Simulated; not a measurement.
## SiSn2 (model cell, started as antifluorite): from the cell to its phonons

How does SiSn2 (model cell, started as antifluorite) vibrate, and is this structure a minimum?

Calculated with an electronic-structure code; DFT PBE, scalar-relativistic, plane waves, PAW.

The structure was built from a prototype and need not be the compound's stable phase.

## (1) The starting structure

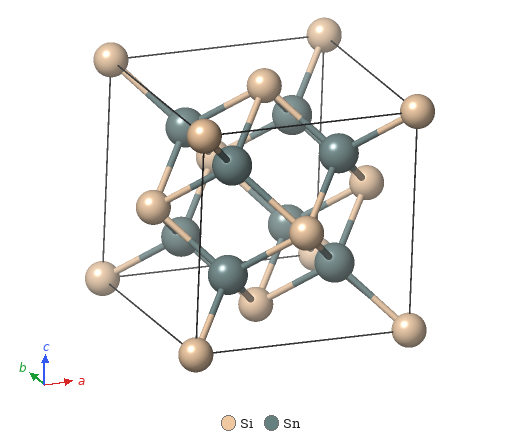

The cell as given, slightly off an axis (silicon light orange, tin teal). This picture shows the conventional cell, with its axes. Some periodic images of atoms are drawn too.

## (2) Relaxation

The cell and atoms are relaxed, since residual forces and stress would shift the frequencies.

Input file input.yaml:

```yaml
crystal:
  lattice:
    - [0.0, 3.38096, 3.38096]
    - [3.38096, 0.0, 3.38096]
    - [3.38096, 3.38096, 0.0]
  atoms:
    - { symbol: Si, position: [0.0, 0.0, 0.0] }
    - { symbol: Sn, position: [0.25, 0.25, 0.25] }
    - { symbol: Sn, position: [0.75, 0.75, 0.75] }
kpoints:
  mp_grid: { grid: [12, 12, 12] }
hamiltonian:
  xc: pbe
scf:
  occupations: { method: gaussian, width: 0.1 }
output:
  forces: true
  stress: true
  eigenvalues: true
  write_density: true
  write_potential: true
  elf: true
  volumetric_format: npy
relax:
  adjacent_minimum: "off"
  f_tol: 0.005
  max_steps: 80
  cell: { stress_tol: 0.05 }
```

The run is started by

```sh
> dft run input.yaml --threads 4 --pin off --max-ram 7168MiB --backend cpu --events-out ev --progress --plain --runs-dir out
```

Numbers of over 12 decimals in the logs are rounded to 6 here.

Log:

```text
Engine: dft, aarch64-unknown-linux-gnu
Pseudopotentials: kind: paw
Pseudopotential: Si, paw, valence charge 4, recommended cutoff 420 eV (normal), Si.paw
Pseudopotential: Sn, paw, valence charge 14, recommended cutoff 420 eV (normal), Sn.paw
Functional definition: PBE
  parameter kappa = 0.804
  parameter beta = 0.066725
  exchange = pbe_x(kappa = kappa, mu = beta*pi^2/3)
  correlation = pbe_c(beta = beta)
Crystal: 3 atoms, lattice volume = 77.295 Å³
Basis set: ecut = 420 eV, 1459 PW (Γ), exchange–correlation on 64×64×64 points (8 copies of the dense FFT grid, shifted against one another)
Bands: 20, of which v1, the nominal top of the filled ones, is band 16 counted from 1 (15 counted from 0)
Symmetry: 48 space group operations
Space group: Fm-3m (ITA 225), of the structure as read, at distance tolerance 4.3e-5 Å
k-points: 72 of 1728
Non-local potential: Si, projectors of the file, l = 0: 2, l = 1: 2, l = 2: 2
Non-local potential: Sn, projectors of the file, l = 0: 2, l = 1: 2, l = 2: 2, l = 3: 2
PAW form: soft (Blöchl's): semilocal exchange-correlation on the pseudo side does not see the compensation charge
PAW one-centre angular grid: Si, 110 points (default); XC on 64 Gauss nodes
PAW one-centre angular grid: Sn, 590 points (default); XC on 64 Gauss nodes
Initial density: superposition of atomic densities (neutral atoms: chi_scale 0, normalization atom), corrected by the library's trained network
Initial wavefunctions: pseudopotential atomic-orbital guess
Functional: x = pbe(κ = 0.804, μ = 0.219515), c = pbe(β = 0.066725)
SCF iter   1: F=—  HF=-12683.317708 eV  |F-HF|=—  |Δ(HF+E_count)|=         —  Δρ=1.41e-3  dr2=1.54e-3  ethr=1.77e-3  ⟨swp⟩=5.9  Hψ=7317  notcnv=0
preconditioner: auto → LDOS  [metal: Δε(μ)=0.036 eV  Ē_g=17.636 eV  σ=0.100 eV  W_gap=0.20  n_scr=14 (ndim 8)  ℏωp=23.9 eV  f_vac=0.012  D(μ)=1.37/eV (n_scr^D=8)  β→1.0]
SCF iter   2: F=—  HF=-12683.317144 eV  |F-HF|=—  |Δ(HF+E_count)|=   5.63e-4  Δρ=1.03e-3  dr2=5.77e-4  ethr=4.80e-6  ⟨swp⟩=2.0  Hψ=3199  notcnv=0
SCF iter   3: F=—  HF=-12683.316756 eV  |F-HF|=—  |Δ(HF+E_count)|=   3.89e-4  Δρ=1.26e-4  dr2=1.31e-5  ethr=1.80e-6  ⟨swp⟩=2.0  Hψ=2607  notcnv=0
SCF iter   4: F=—  HF=-12683.316752 eV  |F-HF|=—  |Δ(HF+E_count)|=   3.91e-6  Δρ=5.11e-5  dr2=1.44e-6  ethr=4.10e-8  ⟨swp⟩=2.0  Hψ=1890  notcnv=0
iter 5 did not close the SCF: its close was put off for the readings that it lacked (scf_convergence_deferred on its scf_iter line)
SCF iter   5: F=-12683.316751 eV  HF=-12683.316751 eV  |F-HF|=1.18e-9  |Δ(HF+E_count)|=   6.83e-7  Δρ=3.73e-6  dr2=8.99e-9  ethr=4.50e-9  ⟨swp⟩=2.0  Hψ=2607  notcnv=0
SCF iter   6: F=-12683.316751 eV  HF=-12683.316751 eV  |F-HF|=4.73e-10  |Δ(HF+E_count)|=   2.86e-9  Δρ=8.29e-7  dr2=5.75e-10  ethr=2.81e-11  ⟨swp⟩=6.3  Hψ=8584  notcnv=0
SCF 1 converged in 6 iterations: F = -12683.316751 eV  dr2 = 5.75e-10
  greatest PAW one-centre occupation: 0.991 electrons in one spin orbital (limit 2), on the Sn atom at site 2 (counted from 0), in its partial waves of l = 2
relax step   1: F+E_penalty+E_count = -12683.31675108 eV  Δ(F+E_penalty+E_count) = +0.000e0 eV  max|allowed force component| = 2.159e-17 eV/Å  Δτ_max = 0.0000 Å  P = +1.304 GPa  Ω = 77.295 Å³  (6 SCF iters, dr2 threshold 1.00e-7 eV, accepted)
Crystal: 3 atoms, lattice volume = 79.913 Å³
Basis set: ecut = 420 eV, 1471 PW (Γ), exchange–correlation on 64×64×64 points (8 copies of the dense FFT grid, shifted against one another)
Initial density: handed on by an earlier stage of this run
Initial wavefunctions: those handed on with the density
iter 1 solved again at ethr=2.59e-6 eV; its pass at ethr=3.10e-3 eV (dr2=8.30e-4 eV) is discarded
SCF iter   1: F=—  HF=-12683.324267 eV  |F-HF|=—  |Δ(HF+E_count)|=         —  Δρ=7.94e-4  dr2=9.25e-4  ethr=2.59e-6  ⟨swp⟩=2.3  Hψ=9290  notcnv=0
preconditioner: auto → LDOS  [metal: Δε(μ)=0.008 eV  Ē_g=17.544 eV  σ=0.100 eV  W_gap=0.04  n_scr=14 (ndim 8)  ℏωp=23.5 eV  f_vac=0.017  D(μ)=1.45/eV (n_scr^D=8)  β→1.0]
SCF iter   2: F=—  HF=-12683.324084 eV  |F-HF|=—  |Δ(HF+E_count)|=   1.84e-4  Δρ=2.12e-4  dr2=3.17e-5  ethr=2.59e-6  ⟨swp⟩=2.1  Hψ=1934  notcnv=0
SCF iter   3: F=—  HF=-12683.324076 eV  |F-HF|=—  |Δ(HF+E_count)|=   7.39e-6  Δρ=1.11e-4  dr2=7.88e-6  ethr=9.91e-8  ⟨swp⟩=2.0  Hψ=2609  notcnv=0
SCF iter   4: F=—  HF=-12683.324072 eV  |F-HF|=—  |Δ(HF+E_count)|=   4.35e-6  Δρ=2.22e-5  dr2=4.23e-7  ethr=2.46e-8  ⟨swp⟩=2.0  Hψ=2608  notcnv=0
SCF iter   5: F=-12683.324072 eV  HF=-12683.324072 eV  |F-HF|=1.53e-9  |Δ(HF+E_count)|=   2.50e-8  Δρ=2.73e-6  dr2=9.16e-9  ethr=9.37e-10  ⟨swp⟩=10.6  Hψ=11452  notcnv=0
SCF 2 converged in 5 iterations: F = -12683.324072 eV  dr2 = 9.16e-9
relax step   2: F+E_penalty+E_count = -12683.32407182 eV  Δ(F+E_penalty+E_count) = -7.321e-3 eV  max|allowed force component| = 1.557e-16 eV/Å  Δτ_max = 0.0000 Å  P = -0.295 GPa  Ω = 79.913 Å³  energy of the carried Pulay correction = -5.018e-4 eV  (5 SCF iters, dr2 threshold 3.00e-7 eV, accepted)
Crystal: 3 atoms, lattice volume = 79.417 Å³
iter 1 solved again at ethr=6.29e-8 eV; its pass at ethr=3.10e-3 eV (dr2=2.01e-5 eV) is discarded
SCF iter   1: F=—  HF=-12683.324668 eV  |F-HF|=—  |Δ(HF+E_count)|=         —  Δρ=1.45e-4  dr2=2.99e-5  ethr=6.29e-8  ⟨swp⟩=3.0  Hψ=8827  notcnv=0
preconditioner: auto → LDOS  [metal: Δε(μ)=0.029 eV  Ē_g=17.544 eV  σ=0.100 eV  W_gap=0.16  n_scr=14 (ndim 8)  ℏωp=23.6 eV  f_vac=0.013  D(μ)=1.44/eV (n_scr^D=8)  β→1.0]
SCF iter   2: F=—  HF=-12683.324649 eV  |F-HF|=—  |Δ(HF+E_count)|=   1.80e-5  Δρ=3.86e-5  dr2=1.07e-6  ethr=6.29e-8  ⟨swp⟩=3.0  Hψ=2678  notcnv=0
SCF iter   3: F=—  HF=-12683.324650 eV  |F-HF|=—  |Δ(HF+E_count)|=   9.84e-8  Δρ=1.98e-5  dr2=2.59e-7  ethr=6.81e-10  ⟨swp⟩=11.8  Hψ=12262  notcnv=0
SCF iter   4: F=-12683.324649 eV  HF=-12683.324649 eV  |F-HF|=6.56e-9  |Δ(HF+E_count)|=   1.40e-7  Δρ=3.99e-6  dr2=1.34e-8  ethr=6.81e-10  ⟨swp⟩=10.2  Hψ=10969  notcnv=0
SCF 3 converged in 4 iterations: F = -12683.324649 eV  dr2 = 1.34e-8
relax step   3: F+E_penalty+E_count = -12683.32464944 eV  Δ(F+E_penalty+E_count) = -5.776e-4 eV  max|allowed force component| = 8.635e-17 eV/Å  Δτ_max = 0.0000 Å  P = -0.015 GPa  Ω = 79.417 Å³  energy of the carried Pulay correction = -4.079e-4 eV  (4 SCF iters, dr2 threshold 2.18e-7 eV, accepted)
Basis set: ecut = 420 eV, 1471 PW (Γ), exchange–correlation on 72×72×72 points (8 copies of the dense FFT grid, shifted against one another)
Initial wavefunctions: pseudopotential atomic-orbital guess (no wavefunctions were taken with the density)
iter 1 solved again at ethr=3.84e-7 eV; its pass at ethr=3.10e-3 eV (dr2=1.23e-4 eV) is discarded
SCF iter   1: F=—  HF=-12683.325060 eV  |F-HF|=—  |Δ(HF+E_count)|=         —  Δρ=2.57e-5  dr2=8.94e-8  ethr=3.84e-7  ⟨swp⟩=3.0  Hψ=10747  notcnv=0
eigensolver tolerance schedule: the retry pair's looser diagonalisation over-reported the residual by 1371.40 of it (diagonalisation noise at 0.20 of the residual, at the tolerance the schedule requests for it); recorded, not acted on — ethr = c·dr2/N_el stays at c = 1.0e-1
preconditioner: auto → LDOS  [metal: Δε(μ)=0.029 eV  Ē_g=17.547 eV  σ=0.100 eV  W_gap=0.16  n_scr=14 (ndim 8)  ℏωp=23.6 eV  f_vac=0.013  D(μ)=1.44/eV (n_scr^D=8)  β→1.0]
SCF iter   2: F=—  HF=-12683.325064 eV  |F-HF|=—  |Δ(HF+E_count)|=   4.80e-6  Δρ=8.88e-6  dr2=3.34e-8  ethr=2.79e-10  ⟨swp⟩=3.6  Hψ=3390  notcnv=0
SCF iter   3: F=—  HF=-12683.325064 eV  |F-HF|=—  |Δ(HF+E_count)|=   2.05e-8  Δρ=1.69e-6  dr2=2.40e-9  ethr=1.04e-10  ⟨swp⟩=2.0  Hψ=2605  notcnv=0
SCF iter   4: F=—  HF=-12683.325064 eV  |F-HF|=—  |Δ(HF+E_count)|=  5.89e-10  Δρ=3.01e-7  dr2=5.57e-11  ethr=7.51e-12  ⟨swp⟩=2.0  Hψ=2608  notcnv=0
SCF iter   5: F=-12683.325064 eV  HF=-12683.325064 eV  |F-HF|=5.46e-12  |Δ(HF+E_count)|=  4.55e-11  Δρ=4.62e-8  dr2=1.38e-12  ethr=1.00e-12  ⟨swp⟩=6.7  Hψ=7289  notcnv=0
SCF 4 converged in 5 iterations: F = -12683.325064 eV  dr2 = 1.38e-12
relax step   4: F+E_penalty+E_count = -12683.32506438 eV  Δ(F+E_penalty+E_count) = -4.149e-4 eV  max|allowed force component| = 7.247e-17 eV/Å  Δτ_max = 0.0000 Å  P = -0.015 GPa  Ω = 79.417 Å³  stress off target by 1.51e-2 GPa  SCF on the basis re-selected at this cell (its energy is not comparable with the rows above)  (5 SCF iters)
basis re-selected at this cell: Δ(F+E_penalty+E_count) = -4.149e-4 eV, ΔP = +0.000 GPa vs the last step (what re-selecting the basis moved, of the pressure what is left beyond the Pulay correction that the steps carried, after the strain that the cell walked since its last selection, with what the two solves' SCF thresholds leave and, on support functions, any second-order correction that the steps lacked; it is no measure of the basis error at this ecutwfc). The dense FFT grid was sized anew with the basis: this SCF ran on 36×36×36 points, the steps before it on 32×32×32, so part of this shift can come from that change (see relax.cell in the input reference). [rest of the remark cut]
SCF converged after 5 iterations
Free energy (F): -12683.325064 eV
Harris-Foulkes:  -12683.325064 eV  (|F-HF|=5.46e-12)
Internal energy: -12683.317882 eV  (E = F + TS)
E sigma→0 (E₀):  -12683.321473 eV
Entropy (-TS):   -0.007183 eV (-2.394 meV/atom)
Fermi energy:    8.858254 eV
--- Per-component energies (eV) ---
  E_band       = -201.502350
  E_kinetic    = 409.904971
  E_local      = -2049.343932  (includes V_loc(G=0)·N_el)
  E_nonlocal   = -39.245170
  E_hartree    = 1211.841390
  E_xc         = -820.089510
  E_vxc        = -238.152764  (∫ρ·V_xc dr)
  E_paw        = -8782.220611  (= ΣΔE_a)
  E_vpaw       = -708.348243  (= ΣTr[D̂ρ^β])
  E_aug_tail   = 0.000007  (compensation charges beyond the density's cutoff)
  E_ewald      = -2614.165028
  E_smearing   = -0.007183  (= −TS)
  E_closure    = -0.000000  (closes the sum)
  Σ components = -12683.325064   (vs F -12683.325064, Δ=0.00e0)
--- Forces (eV/Å), atoms counted from 1 ---
  atom   1  Si     0.00000000    -0.00000000     0.00000000
  atom   2  Sn     0.00000000     0.00000000     0.00000000
  atom   3  Sn    -0.00000000    -0.00000000    -0.00000000
  max |Σ_I F_I| component: 2.31e-17 eV/Å
--- Stress (GPa, compression-positive) ---
       -0.015102      -0.000000      -0.000000
       -0.000000      -0.015102      -0.000000
       -0.000000      -0.000000      -0.015102
  P = ⅓ Tr σ = -0.0151 GPa (-0.151 kbar)
--- Band table (eV; the first three rows and the last of 72) ---
  k-point 0: bands = [... 12 lower, 6.3392, 7.7296, 7.7296, 7.7296, 7.8445, 7.8445, 7.8445, 12.6818]
  k-point 1: bands = [... 12 lower, 5.9289, 7.3881, 7.3881, 7.5189, 8.2100, 8.2100, 8.9421, 12.3658]
  k-point 2: bands = [... 12 lower, 5.3939, 7.0600, 7.0600, 7.9600, 8.5643, 8.5643, 10.2288, 12.0240]
  k-point 71: bands = [... 12 lower, 1.2947, 4.3649, 8.1830, 8.1830, 9.6014, 10.7951, 13.3282, 14.0091]
--- Relaxed structure (3 steps of the walk, 3 accepted, 1 SCFs on fresh bases) ---
  F+E_penalty+E_count = -12683.32506438 eV   max|allowed force component| = 7.247e-17 eV/Å   (the final SCF, on the basis selected at the relaxed cell)
  cell:  # Å, volume = 79.4167 Å³
    - [0, 3.411620, 3.411620]
    - [3.411620, 0, 3.411620]
    - [3.411620, 3.411620, 0]
  atoms:
    - { symbol: Si, position: [0, 0, 0] }
    - { symbol: Sn, position: [0.250000, 0.250000, 0.250000] }
    - { symbol: Sn, position: [0.750000, 0.750000, 0.750000] }
```

It took 7.4 s on 4 threads of Arm Neoverse V2, shared host; peak memory 0.43 GiB.

Step by step:

```
step  energy less that of the first step (eV)  largest force component (eV/Å)  pressure (GPa)  volume (Å³)
   1                                   0.0000                          0.0000            1.30        77.29
   2                                  -0.0073                          0.0000           -0.30        79.91
   3                                  -0.0079                          0.0000           -0.02        79.42
  4*                                  -0.0083                          0.0000           -0.02        79.42
```

Relaxation steps marked * repeat the geometry before them on a plane-wave basis chosen anew for their cell, so energy and pressure can jump there.

Forces are held to the 48 operations that the run works with; a distortion that breaks them can't arise in this run.

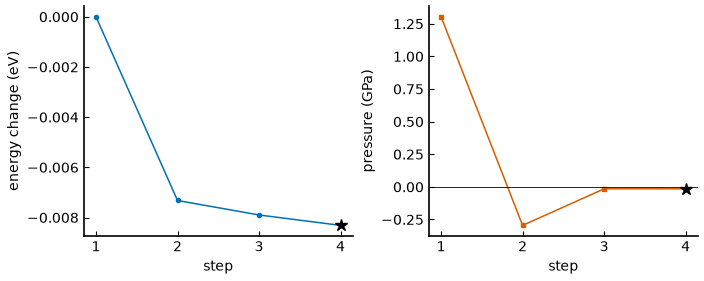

Energy and pressure along the relaxation. Stars mark steps on a basis chosen anew.

```
conventional cell, symmetrised  before  after  change
                         a (Å)   6.762  6.823  +0.9 %
                         b (Å)   6.762  6.823  +0.9 %
                         c (Å)   6.762  6.823  +0.9 %
              volume (Å³/atom)   25.76  26.47  +2.7 %
```

The relaxed structure:

```xyz
3
Lattice="0.0000 3.4116 3.4116 3.4116 0.0000 3.4116 3.4116 3.4116 0.0000" Properties=species:S:1:pos:R:3 pbc="T T T"
Si    0.0000    0.0000    0.0000
Sn    1.7058    1.7058    1.7058
Sn    5.1174    5.1174    5.1174
```

Numbers from this step:

- pressure: -0.01510 GPa
- volume per atom: 26.47 Å³
- gap on the k-mesh: 0 eV

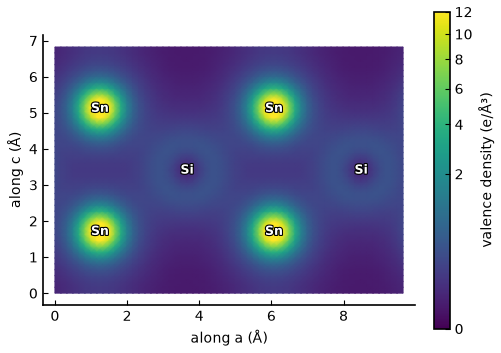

Valence density in the ac plane of a cell with a along [110], b along [-110] and c along [001] of the cube at fractional y = 0.000, with atoms of Si and Sn within 0.2 Å of it. It is the smooth field of the valence electrons, not physical close to the nuclei. The map starts off the cell's origin, so that atoms lie inside it. The colour scale is stretched toward low values.

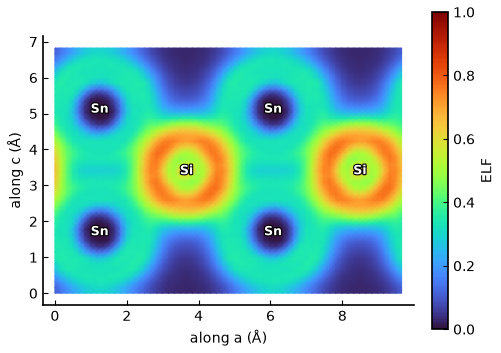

ELF in the ac plane of a cell with a along [110], b along [-110] and c along [001] of the cube at fractional y = 0.000, with atoms of Si and Sn within 0.2 Å of it. It is the smooth field of the valence electrons, not physical close to the nuclei. The map starts off the cell's origin, so that atoms lie inside it.

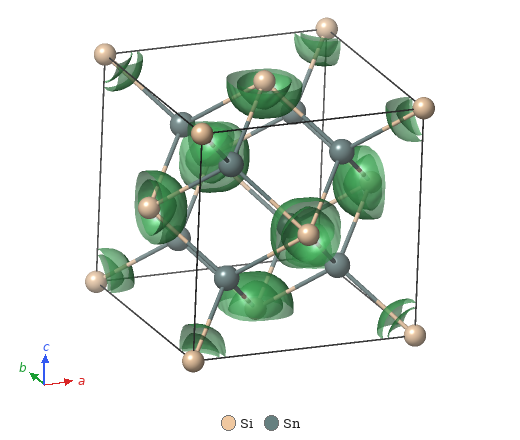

Surface of ELF = 0.7.

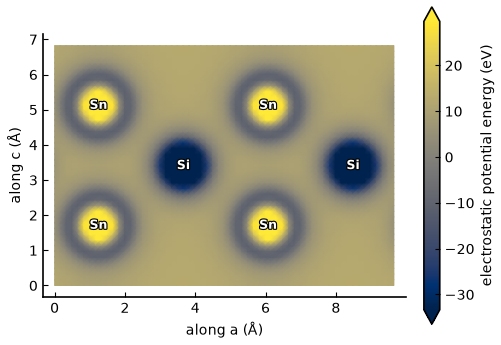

Electrostatic potential energy in the ac plane of a cell with a along [110], b along [-110] and c along [001] of the cube at fractional y = 0.000, with atoms of Si and Sn within 0.2 Å of it. With pseudopotentials it is smooth inside the atoms' cores, unlike the true potential. The map starts off the cell's origin, so that atoms lie inside it.

In this step the volume went from 25.76 to 26.47 Å³/atom.

## (3) Relaxing to small forces for the phonons

Phonons need a cell at rest on their own settings, so the relaxation is repeated with tight tolerances on forces and stress on the k mesh and occupations of the first response run.

Input file input.yaml:

```yaml
crystal:
  lattice:
    - [0.0, 3.4116201378, 3.4116201378]
    - [3.4116201378, 0.0, 3.4116201378]
    - [3.4116201378, 3.4116201378, 0.0]
  atoms:
    - { symbol: Si, position: [0.0, 0.0, 0.0] }
    - { symbol: Sn, position: [0.25, 0.25, 0.25] }
    - { symbol: Sn, position: [0.75, 0.75, 0.75] }
kpoints:
  mp_grid: { grid: [12, 12, 12] }
hamiltonian:
  xc: pbe
scf:
  occupations: { method: methfessel_paxton, width: 0.2 }
output:
  forces: true
  stress: true
  eigenvalues: true
relax:
  adjacent_minimum: "off"
  f_tol: 0.001
  max_steps: 60
  cell: { stress_tol: 0.01 }
```

Log:

```text
[...]
Crystal: 3 atoms, lattice volume = 79.417 Å³
Basis set: ecut = 420 eV, 1471 PW (Γ), exchange–correlation on 72×72×72 points (8 copies of the dense FFT grid, shifted against one another)
Bands: 20, of which v1, the nominal top of the filled ones, is band 16 counted from 1 (15 counted from 0)
Symmetry: 48 space group operations
[...]
k-points: 72 of 1728
[...]
k-point 71: bands = [... 12 lower, 1.3005, 4.3697, 8.1911, 8.1911, 9.6103, 10.8027, 13.3382, 14.0202]
--- Relaxed structure (2 steps of the walk, 2 accepted, 1 SCFs on fresh bases) ---
[...]
cell:  # Å, volume = 79.3658 Å³
    - [0.0, 3.410890, 3.410890]
    - [3.410890, 0, 3.410890]
    - [3.410890, 3.410890, 0]
  atoms:
    - { symbol: Si, position: [0, 0, 0] }
    - { symbol: Sn, position: [0.250000, 0.250000, 0.250000] }
    - { symbol: Sn, position: [0.75, 0.75, 0.75] }
[key lines of the parts left out:]
SCF converged after 5 iterations
Free energy (F): -12683.321696 eV
Fermi energy:    8.863261 eV
P = ⅓ Tr σ = 0.0046 GPa (0.046 kbar)
```

The job ended after 5 s (4 threads; peak memory 0.43 GiB; 18 s of CPU time).

Little changed from the start: no atom moved by 0.005 Å and no cell edge by 0.1 %.

Numbers from this step:

- pressure: 0.004589 GPa
- volume per atom: 26.46 Å³

The forces vanish by symmetry and the pressure is 0.005 GPa, within the tolerances set. The cell now holds 26.46 Å³/atom.

(Part 1 of 2 ends here.)

[Logs are printed without paths, hosts, clocks, repeated set-up lines and the standing remarks that a program may print on its own settings, such as how far it seeks lower states.]

[Hosts, paths, dates, database ids (printed as entryN), source tags and the programs' standing remarks are cut or masked in the printed files.]
